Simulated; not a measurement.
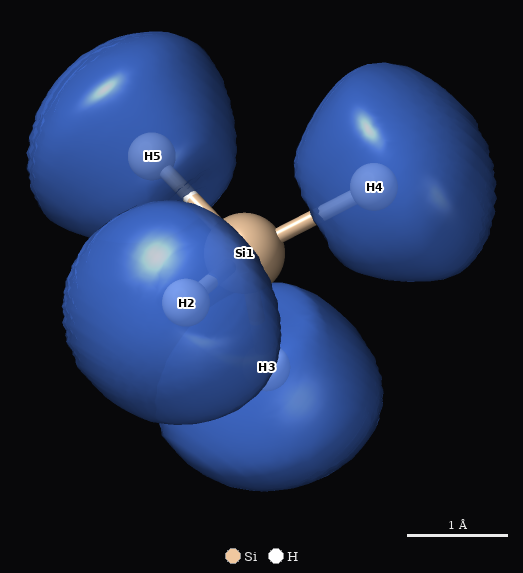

SiH4 (SMILES [SiH4]). Isosurface of the electron localisation function at 0.9 (blue), seen at a tilt. Only the valence region is drawn (cores and ρ < 0.01 e/Å³ removed).

Geometry: PBE0-D4/def2-TZVP.

Computed with an electronic-structure code, RKS PBE0-D4/def2-TZVPP.

Input

```
crystal:
  periodic: [false, false, false]
  atoms:
    - {symbol: Si, position_ang: [-0.000002, 0.000025, -0.000066]}
    - {symbol: H, position_ang: [0.967630, -0.688444, 0.890873]}
    - {symbol: H, position_ang: [-1.331043, 0.044935, 0.655998]}
    - {symbol: H, position_ang: [-0.105079, -0.740349, -1.282645]}
    - {symbol: H, position_ang: [0.468493, 1.383843, -0.264159]}
basis:
  gaussian: {orbitals: def2-TZVPP}
hamiltonian: {xc: pbe0, dispersion: d4}
output: {orbitals: {seedname: orbitals}}
```

Launched as:

```sh
dft run in.yaml --threads 2 --pin off --events-out ev --progress --plain --max-ram 32768MiB --backend cpu
```

> Identify the bonds, lone pairs and shells in this picture.

The surface consists of four regions around hydrogen nuclei.

Values along some short contacts:
Si–H (1.48 Å): the ELF climbs to about 1 towards the hydrogen, as it does in any bond to H.

Timing: a run of the PBE0-D4/def2-TZVPP single point behind this (5 atoms in its input) needed 0.45 s of wall time on 2 threads (processor not recorded). The program was a development build.
